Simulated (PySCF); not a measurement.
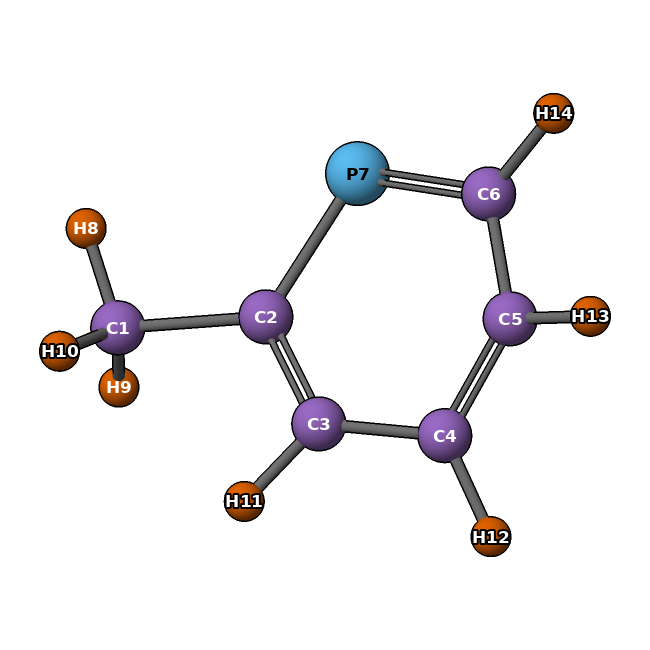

The questions are on isotropic NMR shieldings of the C atoms. Geometry: a distorted geometry made from a computed GFN2-xTB structure, not a minimum. Method: GIAO PBE0/pcSseg-1 NMR shielding, non-relativistic, gas phase (PySCF 2.14.0).

**Which C atom is the most shielded (lowest chemical shift)?**

C1 (155.1 ppm).

**Which C atom is the least shielded (highest chemical shift)?**

C2 (−8.0 ppm).

**How wide is the range of C shifts?**

163.1 ppm.

List the isotropic NMR shieldings of the C atoms.

```
atom  σ (ppm)
  C1    155.1
  C2     −8.0
  C3     50.3
  C4     58.5
  C5     50.9
  C6      2.3
```

Cost: the PBE0/pcSseg-1 NMR shielding run behind this (14 atoms in its input) took 67 s of wall time on one thread (processor not recorded).
